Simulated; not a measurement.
**CH3S− (SMILES C[S-]) at 6 levels**

Aim: a comparison of 6 runs (HF/STO-3G, BLYP/STO-3G, UPBE0/STO-3G, wB97X/STO-3G, UMP2/STO-3G, CCSDT(Q)/STO-3G) of CH3S−. 

Program for the calculation: unnamed code.

4 further runs of the same task are left out: 4 that didn't finish.

### 1 The system as given

CH3S−: 5 atoms, total charge -1, spin state singlet. As SMILES, `C[S-]`. The S2–C1 distance was set to 4.513 Å, away from the relaxed value. At this shape a bond of the SMILES string is far longer than usual.

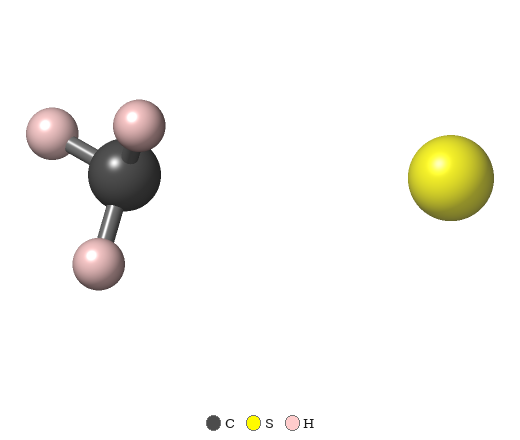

Viewed from a chosen angle; carbon dark grey, sulfur yellow, hydrogen pink.

### 2 The energy at HF/STO-3G (run 1)

run.yaml

```yaml
basis:
  gaussian:
    orbitals: STO-3G
crystal:
  periodic: [false, false, false]
  atoms:
    - {symbol: C, position_ang: [-2.445415, 0.562927, 1.326606]}
    - {symbol: S, position_ang: [1.442490, -0.332230, -0.782910]}
    - {symbol: H, position_ang: [-2.596945, -0.130103, 2.162906]}
    - {symbol: H, position_ang: [-3.289745, 0.461627, 0.634766]}
    - {symbol: H, position_ang: [-2.441395, 1.586177, 1.721486]}
total_charge: -1
hamiltonian:
  xc: hf
accuracy: high
```

Started as:

```
dft run run.yaml --threads 1 --pin off --max-ram 2610MiB --events-out events.jsonl --progress --plain --runs-dir runs
```

Standard output:

```text
Warning: RAYON_NUM_THREADS=1 ignored (pool sized by the plan → 1); use --threads N
Functional definition: HF
  name "HF"
  exchange = exact_x
  correlation = 0
246 factors; integrals over basis functions are off by at most 1.1e-8 eV
mean field evaluation 1: about -11728.6616 eV, gradient 2.6e1 eV
mean field evaluation 2: about -11728.6746 eV, gradient 2.6e1 eV
mean field evaluation 4: about -11729.9518 eV, gradient 1.9e1 eV
mean field evaluation 8: about -11750.4362 eV, gradient 2.0e1 eV
mean field evaluation 16: about -11751.7100 eV, gradient 4.4e-5 eV
mean field evaluation 32: about -11751.5787 eV, gradient 1.0e0 eV
mean field evaluation 64: about -11751.4308 eV, gradient 6.8e-2 eV
mean field evaluation 96: about -11751.6516 eV, gradient 6.2e-4 eV
mean field -11751.71000801 eV, -431.8673771994 hartree, gradient 6.5e-9 eV, S^2 0.000000; 5 other end points of the search recorded, 0 dependent functions left out
reference -11751.71000801 eV, -431.8673771994 hartree; 13, 13 occupied and 4, 4 virtual orbitals, 246 factors
Total energy: -11751.71000801 eV, -431.8673771994 hartree
```

Wall time 0.16 s (1 thread of Arm Neoverse V1, shared host).

### 3 The energy at BLYP/STO-3G (run 2)

input.yaml

```yaml
crystal:
  periodic: [false, false, false]
  atoms:
    - {symbol: C, position_ang: [-2.445415, 0.562927, 1.326606]}
    - {symbol: S, position_ang: [1.442490, -0.332230, -0.782910]}
    - {symbol: H, position_ang: [-2.596945, -0.130103, 2.162906]}
    - {symbol: H, position_ang: [-3.289745, 0.461627, 0.634766]}
    - {symbol: H, position_ang: [-2.441395, 1.586177, 1.721486]}
basis:
  gaussian: {orbitals: STO-3G}
total_charge: -1
hamiltonian: {xc: {name: BLYP}}
accuracy: high
```

Started as:

```
dft run input.yaml --threads 1 --pin off --max-ram 2610MiB --events-out events.jsonl --progress --plain --runs-dir runs
```

Standard output:

```text
Warning: RAYON_NUM_THREADS=1 ignored (pool sized by the plan → 1); use --threads N
Functional definition: BLYP
  name "BLYP"
  parameter beta = 0.0042
  parameter a = 0.04918
  parameter b = 0.132
  parameter c = 0.2533
  parameter d = 0.349
  exchange = b88_x(beta = beta)
  correlation = lyp_c(a = a, b = b, c = c, d = d)
246 factors; integrals over basis functions are off by at most 1.1e-8 eV
mean field evaluation 1: about -11774.2798 eV, gradient 1.1e1 eV
mean field evaluation 2: about -11746.3328 eV, gradient 4.2e1 eV
mean field evaluation 4: about -11515.5924 eV, gradient 5.0e1 eV
mean field evaluation 8: about -11775.9164 eV, gradient 2.1e-2 eV
mean field evaluation 16: about -11772.5495 eV, gradient 1.1e1 eV
mean field evaluation 32: about -11775.8253 eV, gradient 2.1e-1 eV
mean field -11775.88314111 eV, -432.7557234557 hartree, gradient 1.1e-8 eV, S^2 0.000000; 2 other end points of the search recorded, 0 dependent functions left out
reference -11775.88318444 eV, -432.7557250477 hartree; 13, 13 occupied and 4, 4 virtual orbitals, 246 factors
Total energy: -11775.88318444 eV, -432.7557250477 hartree
```

Wall time 1.4 s (1 thread of Arm Neoverse V1, shared host); peak memory 0.089 GiB.

Runs 3 to 5 aren't shown in full; the table further down has their settings and results.

### 4 A single-point energy at CCSDT(Q)/STO-3G (run 6)

in.yaml

```yaml
crystal:
  periodic: [false, false, false]
  atoms:
    - symbol: C
      position_ang: [-2.445415, 0.562927, 1.326606]
    - symbol: S
      position_ang: [1.442490, -0.332230, -0.782910]
    - symbol: H
      position_ang: [-2.596945, -0.130103, 2.162906]
    - symbol: H
      position_ang: [-3.289745, 0.461627, 0.634766]
    - symbol: H
      position_ang: [-2.441395, 1.586177, 1.721486]
basis:
  gaussian:
    orbitals: STO-3G
total_charge: -1
scf:
  omitted_lower_state_checks: [cluster_reference, increment]
correlation:
  method: ccsdt_q
  frozen_orbitals: {C: 1, H: 0, S: 5}
accuracy: high
```

Started as:

```
dft run in.yaml --threads 1 --pin off --max-ram 2610MiB --events-out events.jsonl --progress --plain --runs-dir runs
```

Standard output:

```text
Warning: RAYON_NUM_THREADS=1 ignored (pool sized by the plan → 1); use --threads N
[... 15 lines left out ...]
6 core orbitals not correlated: weight in the atoms' cores, before any rotation towards them, 1.000 or more for the frozen orbitals, at most 0.000 for the correlated occupied ones
[... 121 lines left out ...]
Total energy: -11754.01171767 eV, -431.9519634692 hartree
Checks for a lower state left out: cluster_reference, increment
```

Wall time 0.58 s (1 thread of Arm Neoverse V1, shared host).

### 5 The series

```tsv
run	level	frozen core orbitals	energy (Eh)	wall time
1	HF/STO-3G	–	-431.867377	0.16 s
2	BLYP/STO-3G	–	-432.755725	1.4 s
3	UPBE0/STO-3G	–	-432.676268	27 s
4	wB97X/STO-3G	–	-432.773390	8.7 s
5	UMP2/STO-3G	6	-431.980593	1.2 s
6	CCSDT(Q)/STO-3G	6	-431.951963	0.58 s
```

### 6 Results

```
                                          quantity          value
                               run 6: total energy  -431.95196 Eh
run 6: correlation energy (6 core orbitals frozen)      -84.6 mEh
                              run 6: T1 diagnostic          0.064
```

In words: Below the HF energy at the same shape and in the same basis (STO-3G): UMP2 -113.2 mEh; CCSDT(Q) -84.6 mEh. Some of these start from another determinant than that one, so these aren't their correlation energies. Totals of different functionals can't be ranked against each other. In run 6 the log says that unrestricted orbitals would lower the reference, so the values rest on an unstable closed-shell determinant (other closed-shell runs at this shape may share the fault). In runs 1, 2, 3, 4, 5, 6 the basis is minimal, so the values are rough. Spin contamination of the reference: run 5 ⟨S²⟩ = 1.01, run 3 ⟨S²⟩ = 1.00. Where it is this large, the reference is a mixture of spin states, and values that rest on it are in doubt. All runs together took 39 s, the longest 27 s.
